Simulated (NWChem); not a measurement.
## Property calculation, with input and output: AlCl2 (part 1 of 2)

- system: AlCl2, multiplicity 2
- method: PBEsol/pcseg-2, UKS (NWChem 7.3.0)

Some settings of this run were made unusual or wrong on purpose.

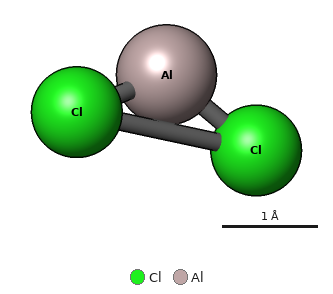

The structure (ball-and-stick view, seen at a tilt). Sticks mark near contacts.

**Input**
```
start m1
title "AlCl2"
memory 2200 mb
geometry noautosym nocenter noautoz
   Cl     0.824880     0.520980     0.503220
   Al    -0.259260     0.312420    -0.106320
   Cl    -0.572160    -0.872280    -0.404820
end
basis spherical
   * library pcseg-2
end
dft
   xc gga_x_pbe_sol gga_c_pbe_sol
   mult 2
   grid coarse
   iterations 50
   noprint "final vectors analysis"
end
property
   efield
   quadrupole
   electrondensity
   dipole
   mulliken
end
task dft property
```

Run on 1 thread of AMD EPYC (Zen 3), 24 GiB of memory available, shared host.

Launched with:
```bash
nwchem m1.nw > m1.out
```

**The program's output**
```
Northwest Computational Chemistry Package (NWChem) 7.3.0
             --------------------------------------------------------

           Job information
           ---------------

    nwchem branch   = 7.3.0
    use scalapack   = T
    input           = m1.nw
    prefix          = m1.
    data base       = ./m1.db
    status          = startup
    nproc           =        1

           Memory information
           ------------------

    heap     =     72089596 doubles =      550.0 Mbytes
    stack    =     72089601 doubles =      550.0 Mbytes
    global   =    144179200 doubles =     1100.0 Mbytes (distinct from heap & stack)
    total    =    288358397 doubles =     2200.0 Mbytes
    verify   = yes
    hardfail = no

           Directory information
           ---------------------

  0 permanent = .
  0 scratch   = .

                                NWChem Input Module
                                -------------------

                                       AlCl2
                                       -----

 Scaling coordinates for geometry "geometry" by  1.889725989
 (inverse scale =  0.529177249)

                             Geometry "geometry" -> ""
                             -------------------------

 Output coordinates in angstroms (scale by  1.889725989 to convert to a.u.)

  No.       Tag          Charge          X              Y              Z
 ---- ---------------- ---------- -------------- -------------- --------------
    1 Cl                  17.0000     0.82488000     0.52098000     0.50322000
    2 Al                  13.0000    -0.25926000     0.31242000    -0.10632000
    3 Cl                  17.0000    -0.57216000    -0.87228000    -0.40482000

      Atomic Mass
      -----------

      Cl                34.968850
      Al                26.981540

 Effective nuclear repulsion energy (a.u.)     255.8770099114

            Nuclear Dipole moment (a.u.)
            ----------------------------
        X                 Y               Z
 ---------------- ---------------- ----------------
     1.7496217038    -3.6105860628     0.5492299613

            XYZ format geometry
            -------------------
     3
 geometry
 Cl                    0.82488000     0.52098000     0.50322000
 Al                   -0.25926000     0.31242000    -0.10632000
 Cl                   -0.57216000    -0.87228000    -0.40482000

 ==============================================================================
                                internuclear distances
 ------------------------------------------------------------------------------
       center one      |      center two      | atomic units |  angstroms
 ------------------------------------------------------------------------------
    2 Al               |   1 Cl               |     2.38315  |     1.26111
    3 Cl               |   1 Cl               |     4.10442  |     2.17196
    3 Cl               |   2 Al               |     2.38325  |     1.26116
 ------------------------------------------------------------------------------
                         number of included internuclear distances:          3
 ==============================================================================

 ==============================================================================
                                 internuclear angles
 ------------------------------------------------------------------------------
        center 1       |       center 2       |       center 3       |  degrees
 ------------------------------------------------------------------------------
    1 Cl               |   2 Al               |   3 Cl               |   118.88
    1 Cl               |   2 Al               |   3 Cl               |   118.88
    3 Cl               |   2 Al               |   1 Cl               |   118.88
 ------------------------------------------------------------------------------
                            number of included internuclear angles:          3
 ==============================================================================

 Summary of "ao basis" -> "" (spherical)
 ------------------------------------------------------------------------------
       Tag                 Description            Shells   Functions and Types
 ---------------- ------------------------------  ------  ---------------------
 *                          pcseg-2                   on all atoms

                              NWChem Property Module
                              ----------------------

                                       AlCl2

  itol2e modified to match energy
  convergence criterion.

                                 NWChem DFT Module
                                 -----------------

                                       AlCl2

                      Basis "ao basis" -> "ao basis" (spherical)
                      -----
  [basis functions not shown]

 Summary of "ao basis" -> "ao basis" (spherical)
 ------------------------------------------------------------------------------
       Tag                 Description            Shells   Functions and Types
 ---------------- ------------------------------  ------  ---------------------
 Cl                         pcseg-2                 12       34   5s4p2d1f
 Al                         pcseg-2                 12       34   5s4p2d1f

 Summary of "ao basis" -> "ao basis" (spherical)
 ------------------------------------------------------------------------------
       Tag                 Description            Shells   Functions and Types
 ---------------- ------------------------------  ------  ---------------------
 Cl                         pcseg-2                 12       34   5s4p2d1f
 Al                         pcseg-2                 12       34   5s4p2d1f

  Caching 1-el integrals
  itol2e modified to match energy
  convergence criterion.

            General Information
            -------------------
          SCF calculation type: DFT
          Wavefunction type:  spin polarized.
          No. of atoms     :     3
          No. of electrons :    47
           Alpha electrons :    24
            Beta electrons :    23
          Charge           :     0
          Spin multiplicity:     2
          Use of symmetry is: off; symmetry adaption is: off
          Maximum number of iterations:  50
          AO basis - number of functions:   102
                     number of shells:    36
          Convergence on energy requested:  1.00D-07
          Convergence on density requested:  1.00D-05
          Convergence on gradient requested:  5.00D-04

              XC Information
              --------------
          Using LibXC version      7.1.2
                                     gga_x_pbe_sol  1.000
                                     gga_c_pbe_sol  1.000

             Grid Information
             ----------------
          Grid used for XC integration:  fine
          Radial quadrature: Mura-Knowles
          Angular quadrature: Lebedev.
          Tag              B.-S. Rad. Rad. Pts. Rad. Cut. Ang. Pts.
          ---              ---------- --------- --------- ---------
          Cl                  1.00      123           8.0       770
          Al                  1.25      123           8.0       770
          Grid pruning is: on
          Number of quadrature shells:   369
          Spatial weights used:  Erf1

          Convergence Information
          -----------------------
          Convergence aids based upon iterative change in
          total energy or number of iterations.
          Levelshifting, if invoked, occurs when the
          HOMO/LUMO gap drops below (HL_TOL):  1.00D-02
          DIIS, if invoked, will attempt to extrapolate
          using up to (NFOCK): 10 stored Fock matrices.

                    Damping( 0%)  Levelshifting(0.5)       DIIS
                  --------------- ------------------- ---------------
          dE  on:    start            ASAP                start
          dE off:    2 iters         50 iters            50 iters

      Screening Tolerance Information
      -------------------------------
          Density screening/tol_rho:  1.00D-11
          AO Gaussian exp screening on grid/accAOfunc:  16
          CD Gaussian exp screening on grid/accCDfunc:  20
          XC Gaussian exp screening on grid/accXCfunc:  20
          Schwarz screening/accCoul:  1.00D-08

      Superposition of Atomic Density Guess
      -------------------------------------

 Sum of atomic energies:       -1160.83033283

      Non-variational initial energy
      ------------------------------

 Total energy =   -1164.353453
 1-e energy   =   -2108.562679
 2-e energy   =     688.332216
 HOMO         =      -0.071809
 LUMO         =       0.067182

   Time after variat. SCF:      0.9
   Time prior to 1st pass:      0.9

 Grid_pts file          = ./m1.gridpts.0
 Record size in doubles =  12289        No. of grid_pts per rec  =   3070
 Max. records in memory =    103        Max. recs in file   = *********

           Memory utilization after 1st SCF pass:
           Heap Space remaining (MW):       37.26            37264404
          Stack Space remaining (MW):       72.09            72088644
```

Timing: the NWChem run behind this (3 atoms in its input) took 29 s (wall time) on one thread of AMD EPYC 7B13 (Zen 3). The machine was shared with other jobs.
